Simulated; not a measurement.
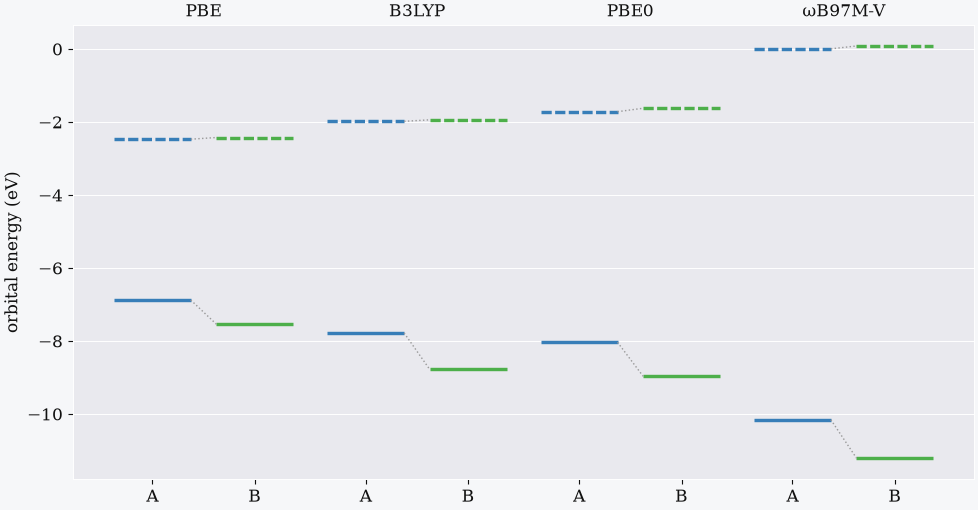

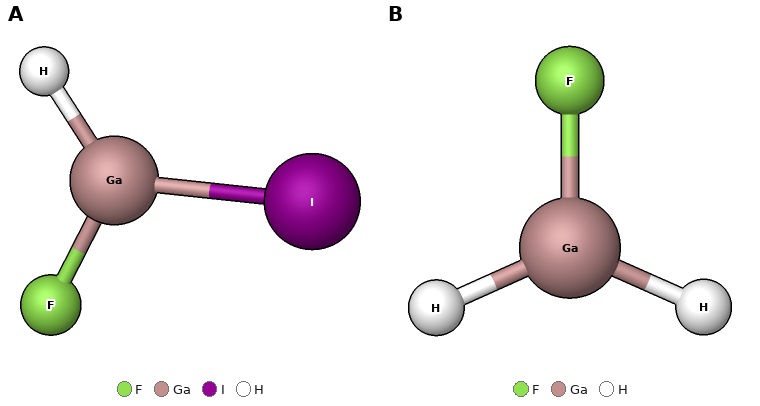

One change: A, GaHIF (SMILES [F][GaH][I]), becomes B, GaH₂F (SMILES [F][GaH2]). I on Ga is replaced by H. HOMO (solid) and LUMO (dashed) computed in def2-TZVPP at PBE0-D4/def2-TZVP geometries, both minima by their frequencies, gas phase. Empty levels above zero depend strongly on the basis.

What does the change do to HOMO and LUMO?

Answer. PBE: the HOMO falls by 0.66 eV, the LUMO rises by 0.05 eV, and the separation goes from 4.41 to 5.12 eV. B3LYP: the HOMO falls by 1.00 eV, the LUMO rises by 0.04 eV, and the separation goes from 5.80 to 6.84 eV. PBE0: the HOMO falls by 0.93 eV, the LUMO rises by 0.09 eV, and the separation goes from 6.32 to 7.34 eV. ωB97M-V: the HOMO falls by 1.05 eV, the LUMO rises by 0.08 eV, and the separation goes from 10.16 to 11.29 eV.

Do the functionals agree on the effect?

Answer. They agree on the direction for both levels; the HOMO shift lies between −1.05 and −0.66 eV and the LUMO shift between 0.04 and 0.09 eV, while the separations themselves differ by up to 6.2 eV between functionals.

Caveats: core potentials past krypton; spin-orbit coupling is left out, and with I it can shift these values.
